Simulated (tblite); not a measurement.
Run report: C4H7ClO, molecular dynamics

The run: molecular dynamics of C4H7ClO (4-chloro-2-butanone), SMILES CC(=O)CCCl. Method and program: GFN2-xTB Langevin dynamics, gas phase (tblite 0.8.0).

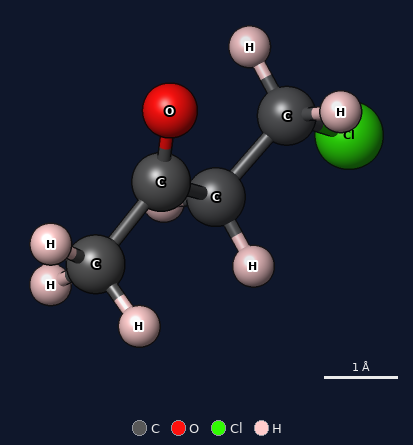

Figure 1. The starting structure (ball-and-stick view, seen at a tilt). Bond lengths as drawn: C–C 1.51 to 1.52 Å, C–Cl 1.78 Å, C–H 1.09 Å and C–O 1.20 Å.

## Input
```
{"job": {"dt": 1.5, "steps": 8000, "equilibration": 400, "friction": 0.005, "h_mass": 4.0, "temperature": 600, "xc": "GFN2-xTB", "basis": "xTB", "kind": "md"}, "charge": 0, "multiplicity": 1}
C     -2.005441     0.035425     0.251008
C     -0.555439     0.231741     0.609338
O     -0.190428     0.623514     1.686496
C      0.411998    -0.117119    -0.508765
C      1.855423    -0.012503    -0.046990
Cl     2.965076    -0.414937    -1.383815
H     -2.207874    -1.029696     0.155565
H     -2.641119     0.446617     1.030280
H     -2.232513     0.508356    -0.700730
H      0.197369    -1.127194    -0.863774
H      0.236352     0.566053    -1.343295
H      2.089501     1.000629     0.278106
H      2.059542    -0.708940     0.765663
```

The first line tells a small driver script what to run in tblite; the rest is the geometry in Å.

Run as:
```bash
OMP_NUM_THREADS=1 python <driver script> task.json out
```

## What the program printed
```
t/fs     T/K   E - E0/eV
     0.0    653.0    -0.0000
   525.0    510.8     0.4764
  1050.0    854.6     1.1815
  1575.0    677.9     1.1123
  2100.0    664.3     0.9514
  2625.0    404.8     0.8591
  3150.0    649.2     0.7515
  3675.0    821.5     0.9704
  4200.0    736.0     0.7165
  4725.0    521.1     1.0960
  5250.0    625.6     0.6476
  5775.0    782.6     0.8873
  6300.0    645.1     0.6437
  6825.0    602.2     0.7646
  7350.0    495.2     0.9131
  7875.0    478.9     1.0033
  8400.0    656.3     0.8563
  8925.0    320.5     0.6344
  9450.0    437.2     0.9034
  9975.0    702.1     0.7228
 10500.0    465.7     0.7977
 11025.0    986.7     0.4232
 11550.0    451.4     0.7211
 12075.0    505.7     0.8607
 12600.0    618.4     0.6842
```

## Trajectory as extended XYZ (Å, eV, eV/Å), 17 of the 25 frames kept, from step=0 to step=8400
```
13
Properties=species:S:1:pos:R:3:forces:R:3 step=0 time_fs=0.0 energy=-564.33089 temperature=653.0
C    -2.0054    0.0354    0.2510   -0.0010   0.0000   0.0000
C    -0.5554    0.2317    0.6093   -0.0010   0.0020   0.0000
O    -0.1904    0.6235    1.6865    0.0020   0.0000   0.0010
C     0.4120   -0.1171   -0.5088    0.0000   0.0000   0.0000
C     1.8554   -0.0125   -0.0470    0.0010   0.0000  -0.0010
Cl    2.9651   -0.4149   -1.3838    0.0000   0.0010  -0.0010
H    -2.2079   -1.0297    0.1556   -0.0010   0.0000  -0.0010
H    -2.6411    0.4466    1.0303    0.0000   0.0000   0.0010
H    -2.2325    0.5084   -0.7007    0.0000  -0.0030  -0.0020
H     0.1974   -1.1272   -0.8638    0.0010  -0.0010   0.0000
H     0.2364    0.5661   -1.3433    0.0000   0.0010   0.0010
H     2.0895    1.0006    0.2781    0.0010   0.0000   0.0010
H     2.0595   -0.7089    0.7657   -0.0010   0.0000   0.0000
13
Properties=species:S:1:pos:R:3:forces:R:3 step=700 time_fs=1050.0 energy=-563.14941 temperature=854.6
C    -2.6973    0.5071    0.6999   -0.7720   0.5460  -0.7830
C    -1.3925    0.6069    1.4596   -1.0230   0.0710  -0.2530
O    -1.3284    0.4741    2.6475    0.1320  -0.1520   0.6990
C    -0.2221    0.8974    0.6051    4.4640   1.9040  -0.5610
C     1.1210    1.3097    1.5207   -1.5630  -1.3420  -1.7980
Cl    2.8312    0.9261    0.7586   -2.3350   0.3680   0.9240
H    -2.8021   -0.4964    0.2595    0.4400   0.4590  -0.2750
H    -3.6340    0.5621    1.3122    1.0790   0.4280  -0.1460
H    -2.6870    1.3278   -0.0967   -0.2670  -1.3490   0.9300
H     0.2302    0.0243    0.0963   -1.0520   0.4160  -0.2440
H    -0.2443    1.8448   -0.0347   -0.8180  -1.7730   0.2650
H     1.0065    2.3470    1.6975    0.5910   0.8430   0.2270
H     0.8333    0.7335    2.3692    1.1220  -0.4160   1.0150
13
Properties=species:S:1:pos:R:3:forces:R:3 step=1050 time_fs=1575.0 energy=-563.21863 temperature=677.9
C    -2.3515   -1.6593    0.7742    0.2590   1.3410  -2.2000
C    -1.9900   -0.2886    0.0219   -3.1090   0.2350   4.0680
O    -2.6797    0.7169    0.2238    1.3140  -1.7920  -0.9240
C    -0.6885   -0.3215   -0.5563    2.3770  -1.1030  -3.7540
C     0.3815    0.5489    0.0617    1.1410   0.8770   0.3400
Cl    1.9728   -0.3615    0.2266   -0.9310   0.4150   0.3290
H    -1.4149   -2.1389    1.0162    0.0300   0.0020   0.4380
H    -3.0014   -1.4706    1.6274    0.0440  -0.2840  -0.4740
H    -2.7739   -2.2524   -0.0667   -0.2850   0.1440   0.9440
H    -0.3352   -1.3545   -0.9188   -0.2600   0.8370   1.6540
H    -0.7057    0.0706   -1.5785   -0.7420   0.6050  -0.3200
H     0.6558    1.3744   -0.6016    0.0300  -0.1870  -0.2840
H     0.0903    1.1200    0.9621    0.1330  -1.0920   0.1820
13
Properties=species:S:1:pos:R:3:forces:R:3 step=1400 time_fs=2100.0 energy=-563.37945 temperature=664.3
C    -3.8471   -3.0537   -0.5531    0.3450   0.7470   1.3310
C    -3.0248   -1.7679   -0.2721   -2.2810   3.2100  -1.0710
O    -3.4502   -0.6509    0.1031    1.2320  -3.6010  -0.4730
C    -1.7022   -1.9698   -0.9802   -0.2840  -2.0430   0.3360
C    -0.5611   -1.1320   -0.5453   -2.1950   2.1150   1.4840
Cl    0.9659   -1.4206   -1.1631    1.8650  -0.3290  -1.5140
H    -3.7201   -3.3770   -1.5882   -0.1140   0.1790   0.3280
H    -3.2583   -3.7068    0.1022   -0.7270  -0.5850  -0.1590
H    -4.9182   -3.0376   -0.2620    0.8810   0.1900  -0.1670
H    -1.4230   -3.0040   -0.7046   -0.0170   0.0280  -0.7750
H    -2.0067   -1.8991   -2.0248    0.5090   0.0240  -0.1800
H    -0.9387   -0.0804   -0.6690    0.9410  -0.3940   0.1400
H    -0.4439   -1.3676    0.5044   -0.1540   0.4590   0.7200
13
Properties=species:S:1:pos:R:3:forces:R:3 step=2100 time_fs=3150.0 energy=-563.57941 temperature=649.2
C    -3.2694   -2.3031    2.7869   -0.4920   0.9660   3.9110
C    -3.7032   -1.6539    1.6044    1.1920   1.1020  -1.5860
O    -4.8346   -1.4501    1.3555   -2.5380   0.6700  -1.0200
C    -2.5390   -1.2653    0.7067    2.8270   0.5000   0.2090
C    -2.8969   -0.7722   -0.6797    0.7540   2.2180   0.9770
Cl   -1.5086   -0.4641   -1.8551   -0.3580   0.2310   0.9820
H    -4.1117   -2.6943    3.3937    0.4670   0.0710  -0.4520
H    -2.5740   -3.0072    2.5509    1.7430  -2.2480  -0.3010
H    -2.7370   -1.5622    3.4375   -0.3680  -0.4140  -0.3490
H    -1.8163   -0.5133    1.2060   -1.3340  -0.7720  -0.3650
H    -1.8687   -2.1671    0.6342   -0.6350   0.5480  -0.1990
H    -3.3149   -1.5584   -1.1580   -1.9940  -2.1460  -1.5040
H    -3.5627    0.1288   -0.6103    0.7350  -0.7260  -0.3030
13
Properties=species:S:1:pos:R:3:forces:R:3 step=2800 time_fs=4200.0 energy=-563.61435 temperature=736.0
C    -3.7509   -0.9647    3.3612   -1.0180  -1.0810   1.0740
C    -4.6482   -1.5212    2.3207   -1.7060   1.2060  -2.8440
O    -5.8032   -1.9004    2.4063    1.0780   0.0220   1.3320
C    -4.1846   -1.4201    0.8350    1.6740  -1.0650  -0.6260
C    -4.6252   -2.7382    0.1568   -2.1490  -0.3240   1.1090
Cl   -4.0574   -2.8794   -1.4458    1.0140  -0.1330  -1.3030
H    -2.9817   -0.3072    2.9790    0.0260  -0.2880   0.1190
H    -4.3865   -0.4957    4.1311    0.3280   0.2120  -0.3470
H    -3.4149   -1.8851    3.8792    0.6200   0.5900  -0.2280
H    -4.4887   -0.5638    0.2152   -0.5160  -0.1180   0.7590
H    -3.0715   -1.4309    0.6865   -0.5540   0.1250   0.6300
H    -4.2847   -3.5827    0.8002   -0.1130   0.3600  -0.6290
H    -5.7582   -2.8671   -0.0155    1.3160   0.4930   0.9530
13
Properties=species:S:1:pos:R:3:forces:R:3 step=3150 time_fs=4725.0 energy=-563.23487 temperature=521.1
C    -4.6324   -3.3363    4.5869    2.5890   0.5810   1.3120
C    -4.4749   -3.8228    3.1860    0.1380   0.3200   1.7880
O    -4.8618   -4.9115    2.9085   -0.4320  -1.5650  -0.6010
C    -3.9154   -2.9044    2.1837    0.7890   2.5300  -0.1340
C    -4.9673   -2.8562    1.1013    1.0190  -1.0890  -2.0410
Cl   -4.3404   -3.2174   -0.6155    0.7390  -0.1420  -0.0770
H    -4.9913   -2.3532    4.7182   -0.8340   1.1370  -0.4870
H    -5.2348   -3.9976    5.1542   -0.4120  -0.7330   0.4420
H    -3.6172   -3.1996    5.1444   -1.2100  -0.7610  -1.0500
H    -3.6596   -1.8669    2.6177   -0.6540  -1.2950  -0.5320
H    -2.9663   -3.2394    1.7894    0.2180  -0.4990  -0.1110
H    -5.5254   -3.8135    1.1371   -0.7090   1.3370   0.4690
H    -5.2617   -1.8766    0.7825   -1.2380   0.1800   1.0230
13
Properties=species:S:1:pos:R:3:forces:R:3 step=3500 time_fs=5250.0 energy=-563.68333 temperature=625.6
C    -4.8753   -5.1141    4.9937   -2.9010   0.9150  -1.5120
C    -5.3122   -4.8927    3.5133    3.1850  -0.7240  -0.6440
O    -6.4192   -4.8725    3.1109   -1.2110   0.1810  -0.1510
C    -4.0264   -4.7661    2.5146    0.0090  -1.1930   0.6580
C    -4.1646   -4.3199    1.0586    0.1040   0.5050   1.1240
Cl   -2.5972   -3.6873    0.3276   -0.8440  -0.3810   0.5820
H    -5.4238   -5.9722    5.3781    0.0770   0.0780   0.0080
H    -3.8607   -5.2034    5.1218    2.0860  -0.2690   0.1460
H    -5.2487   -4.2112    5.4957    0.1350  -0.2940   0.1280
H    -3.3652   -4.1489    3.0757    0.5900   0.8220   0.2580
H    -3.4770   -5.7339    2.3989   -0.6730   0.3040   0.8090
H    -4.4396   -5.1969    0.5243   -0.3500  -0.2690  -0.8930
H    -4.8956   -3.5306    1.0308   -0.2070   0.3250  -0.5140
13
Properties=species:S:1:pos:R:3:forces:R:3 step=4200 time_fs=6300.0 energy=-563.68722 temperature=645.1
C    -4.5692   -7.8949    2.0957    0.5970   0.8720   3.1180
C    -5.7345   -7.1521    1.6275   -2.8280  -0.8280  -1.5150
O    -6.9015   -7.5587    1.5767    1.9210  -0.0110   0.6920
C    -5.4304   -5.8567    1.0047    0.8470   1.4510  -0.8750
C    -6.6958   -5.3007    0.3632    0.3010   1.2340  -1.2580
Cl   -6.2921   -3.6751   -0.4705   -0.2530  -0.9590   0.6260
H    -4.8660   -8.1789    3.1328    0.2620  -0.7450  -0.6580
H    -4.2435   -8.6946    1.5007   -0.0360  -1.1050  -0.5730
H    -3.7034   -7.2445    2.3002   -0.2270   0.0260  -0.5610
H    -4.9121   -5.2125    1.8159   -0.8690  -0.5090  -1.5810
H    -4.7661   -6.0258    0.1051    0.0130   0.1880   1.2510
H    -7.1194   -5.9015   -0.4769    0.6630   0.1200   0.7460
H    -7.4911   -5.1069    1.0457   -0.3930   0.2640   0.5870
13
Properties=species:S:1:pos:R:3:forces:R:3 step=4900 time_fs=7350.0 energy=-563.41778 temperature=495.2
C    -7.4566   -8.6805    3.9755   -4.0400   1.1860   0.2550
C    -7.8121   -8.2884    2.5367   -2.3130   1.0500  -0.3410
O    -8.9251   -8.4294    1.9947    2.8800   0.0110   1.7680
C    -6.6871   -7.5486    1.8333    0.5050  -3.2400   0.8770
C    -6.8971   -6.1339    1.5944    0.3960   2.6570   0.1420
Cl   -5.7258   -5.7560    0.2705   -0.3780   0.4910  -0.3980
H    -6.7273   -9.3895    3.9864    2.3890  -1.3360   0.0830
H    -7.3677   -7.8666    4.7593    0.3670  -0.6800  -1.4890
H    -8.3678   -9.2283    4.2870    0.1740   0.0910   0.2460
H    -5.7642   -7.8713    2.3737   -0.3030   0.9590  -0.2740
H    -6.6145   -8.0643    0.8791   -0.0580   0.0030  -0.4920
H    -7.9411   -5.8193    1.4041    0.5020  -0.4890  -0.6220
H    -6.5500   -5.4102    2.3576   -0.1200  -0.7030   0.2460
13
Properties=species:S:1:pos:R:3:forces:R:3 step=5250 time_fs=7875.0 energy=-563.32761 temperature=478.9
C    -8.2784   -7.7139    3.1643    2.4650  -1.1110  -3.1350
C    -8.8134   -8.3327    1.9055   -2.6910  -0.8450  -0.3210
O    -9.5850   -9.2896    1.7911    1.4660   1.2520   0.9320
C    -8.4188   -7.7060    0.5886   -0.4070  -1.5900  -2.1720
C    -7.9410   -6.3415    0.2622    1.9780   1.1640  -1.3550
Cl   -6.4673   -5.8515    1.2163   -0.0540  -0.0590   0.1140
H    -8.3398   -8.3022    4.0234   -0.4870  -0.5460   1.1570
H    -7.2091   -7.7017    2.7788   -0.4330   0.0190   1.1540
H    -8.4975   -6.6965    3.2062   -0.8000   1.3580   0.4750
H    -7.5967   -8.3943    0.2092   -0.7300   0.4070   0.4790
H    -9.2849   -7.9197   -0.1662    1.1390   0.2770   1.2560
H    -7.4462   -6.4172   -0.8047   -1.3450   0.4820   1.5720
H    -8.5822   -5.4493    0.3642   -0.1000  -0.8080  -0.1570
13
Properties=species:S:1:pos:R:3:forces:R:3 step=5600 time_fs=8400.0 energy=-563.47459 temperature=656.3
C    -8.7851   -7.8696    3.3819   -0.5310   2.1690  -0.3620
C    -9.3018   -7.7043    1.9505    1.4380   3.2350   0.3340
O   -10.3816   -8.0029    1.5786   -2.1220  -1.8030   0.0680
C    -8.5653   -6.7757    0.9433    0.2890  -2.5290  -0.9850
C    -7.8470   -5.5467    1.4030    0.1650  -0.6550  -1.2850
Cl   -6.3212   -5.8164    2.2812    0.0310  -0.1360  -0.2330
H    -7.8533   -8.3787    3.4269    0.4980  -0.4440   0.0320
H    -8.6326   -6.8351    3.9219   -0.3040  -1.7580  -1.2800
H    -9.6020   -8.3664    3.8599   -0.0780  -0.5160   0.6780
H    -7.8249   -7.4754    0.5370    0.4490  -0.0250  -0.0880
H    -9.2465   -6.6785    0.0083    0.6870   0.5220   1.7510
H    -7.7015   -5.0094    0.4759    0.6640   0.6030   0.0310
H    -8.4579   -5.0160    2.0440   -1.1850   1.3380   1.3380
13
Properties=species:S:1:pos:R:3:forces:R:3 step=6300 time_fs=9450.0 energy=-563.42751 temperature=437.2
C    -8.1832   -7.6631    5.3565    0.1640   1.2540   0.7220
C    -8.4762   -7.4356    3.9385   -2.8850   1.0480  -0.7280
O    -9.6306   -7.4580    3.5423    0.8540  -0.4110  -0.3350
C    -7.3434   -6.8372    3.1541   -0.0720  -1.1330   0.6730
C    -7.5611   -5.3760    3.3217   -0.4610   2.6230  -0.2110
Cl   -6.2675   -4.5500    4.2953    0.3340  -0.1760  -0.5120
H    -7.4655   -6.9257    5.6894    0.5520   0.0610   0.0710
H    -9.0536   -7.4621    5.9907    0.0440  -0.9950  -0.2410
H    -7.7237   -8.6146    5.3319    0.1480  -1.1420   0.9110
H    -6.4898   -7.2602    3.6257    1.3100   0.4060   0.7790
H    -7.2170   -7.2347    2.1822   -0.6320   0.2510  -1.5000
H    -7.7583   -4.7958    2.3685    0.7880  -0.7410   0.7150
H    -8.3990   -5.0290    3.9593   -0.1450  -1.0450  -0.3440
13
Properties=species:S:1:pos:R:3:forces:R:3 step=7000 time_fs=10500.0 energy=-563.53322 temperature=465.7
C    -7.3160   -9.9048    4.3844   -0.3270  -1.9320  -0.1260
C    -7.6485   -8.5565    3.8638    1.5790   0.0330   0.9180
O    -8.6805   -7.9788    3.8826   -1.0790   0.4740  -0.1790
C    -6.3333   -8.0236    3.3084   -0.8290   0.7460  -0.8000
C    -6.1281   -6.5239    3.4600   -0.3300   0.7560  -0.4210
Cl   -5.8497   -6.1477    5.1902   -0.0520   0.1420  -0.3890
H    -6.9243  -10.3124    3.4691    0.8740  -0.6470  -0.4240
H    -6.5332  -10.0023    5.1708   -0.8600   0.4220  -0.5500
H    -8.1397  -10.6152    4.5406   -0.1860   0.7080   0.7820
H    -5.4960   -8.5913    3.7022    0.1080   0.3290   0.3580
H    -6.2938   -8.2067    2.2328   -0.3370  -0.1260  -0.2250
H    -5.2449   -6.3856    2.8770    1.2010   0.6980   0.0730
H    -6.8404   -5.7459    3.0004    0.2400  -1.6030   0.9830
13
Properties=species:S:1:pos:R:3:forces:R:3 step=7350 time_fs=11025.0 energy=-563.90770 temperature=986.7
C    -6.9440   -7.9817    4.7894    1.9520   1.7620   1.4940
C    -6.5554   -6.7857    3.9762   -0.3880  -0.2900  -1.1370
O    -7.2882   -6.4224    3.0808    0.7100   0.3380   0.3740
C    -5.2055   -6.1346    4.2846   -2.0020   0.6820   3.0990
C    -5.4862   -4.6440    4.5622    0.3550   0.5490  -2.1710
Cl   -6.6922   -4.4109    5.7784   -0.4890  -0.0060   0.8030
H    -7.5784   -8.5565    4.2312   -1.7380  -1.3960  -0.9080
H    -6.0641   -8.5047    5.1017    0.5700  -0.6250  -0.0680
H    -7.3339   -7.5964    5.7253   -0.6420  -0.0370   0.0460
H    -4.7966   -6.5495    5.2377   -0.2220   0.0480  -0.6670
H    -4.5180   -6.2442    3.5342    1.4630  -0.2460  -1.9120
H    -4.5762   -4.1085    4.8212    0.1350  -0.0420   0.3270
H    -5.8817   -4.1206    3.6348    0.2970  -0.7350   0.7180
13
Properties=species:S:1:pos:R:3:forces:R:3 step=7700 time_fs=11550.0 energy=-563.60981 temperature=451.4
C    -6.5290   -6.4279    5.5364   -0.0570   0.6560   0.6690
C    -5.8218   -5.2688    4.8816   -0.8870   0.5050   0.7910
O    -6.1059   -5.0340    3.7364    0.9500   0.5190   0.0540
C    -4.8743   -4.3260    5.7707   -1.9820   0.1620  -2.1580
C    -5.6063   -2.9332    5.6290    0.3520  -0.7090   0.7170
Cl   -7.2989   -3.2673    6.1674    0.0500   0.1030   0.1690
H    -7.5021   -6.6478    5.0987   -0.0710   0.5610   0.1140
H    -5.9473   -7.2396    5.2296    1.1000  -1.6000  -0.1650
H    -6.5604   -6.3886    6.6225   -0.0930   0.0830  -0.1050
H    -4.8676   -4.5025    6.8219   -0.2510  -0.6690   0.5700
H    -3.8738   -4.4977    5.3947    0.1710   0.7640  -0.3080
H    -5.1899   -2.2506    6.3750   -0.0320   0.1170  -0.2800
H    -5.7916   -2.4398    4.6732    0.7500  -0.4910  -0.0680
13
Properties=species:S:1:pos:R:3:forces:R:3 step=8400 time_fs=12600.0 energy=-563.64668 temperature=618.4
C    -5.7474   -4.7798    4.7691    1.3920  -0.2450  -1.1680
C    -5.0110   -4.6420    6.1124   -1.1690   1.9340  -1.1840
O    -4.1963   -5.3348    6.6081    1.0220  -1.8220   0.2910
C    -5.2677   -3.2513    6.7267    0.6440  -1.0640   1.0580
C    -4.1002   -2.2864    6.5846   -1.2260  -0.0120  -0.9660
Cl   -3.9670   -1.4948    4.9607   -0.1300  -0.2870   0.3370
H    -5.5252   -5.7526    4.1767    0.1960   1.6650   1.0320
H    -6.8322   -4.7754    4.8035    0.0910   0.4240   0.4410
H    -5.3651   -3.8227    4.2010   -0.8070  -1.9050   0.6940
H    -6.1493   -2.9106    6.2956   -1.6000   1.0350  -0.3340
H    -5.3221   -3.3488    7.8434   -0.3790  -0.2250  -0.8530
H    -4.3297   -1.5089    7.2910    0.7220   0.4590   0.2080
H    -3.2434   -2.8931    6.7052    1.2440   0.0420   0.4440
```

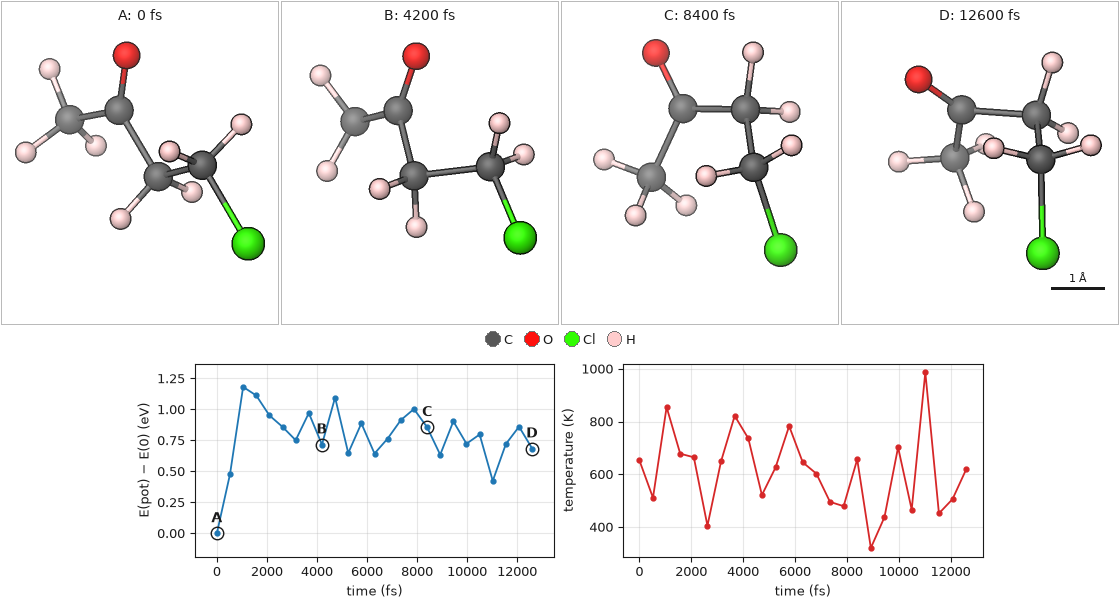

Figure 2. Frames of the molecular dynamics (ball-and-stick, seen at a tilt) above the curves, on which the letters mark them. The trajectory kept here has 25 frames over 12600 fs. The temperature starts at 653 K, ranges from 320 to 987 K and averages 567 K over the second half. The potential energy ends 0.684 eV above its first value. After an unweighted best fit of the last frame on the first, the root-mean-square displacement is 1.30 Å, and H9 has moved furthest (2.09 Å).

## Key numbers

| quantity | value |
| --- | --- |
| outcome | finished |
| mean temperature over the second half | 567 K |
| trajectory | 25 frames kept, 12600 fs |
| hardware | 1 CPU thread, shared host |
| wall time | 33 s |
| peak memory | 0.49 GiB |

Hardware: one thread of Arm Neoverse V2. The machine was shared with other jobs.
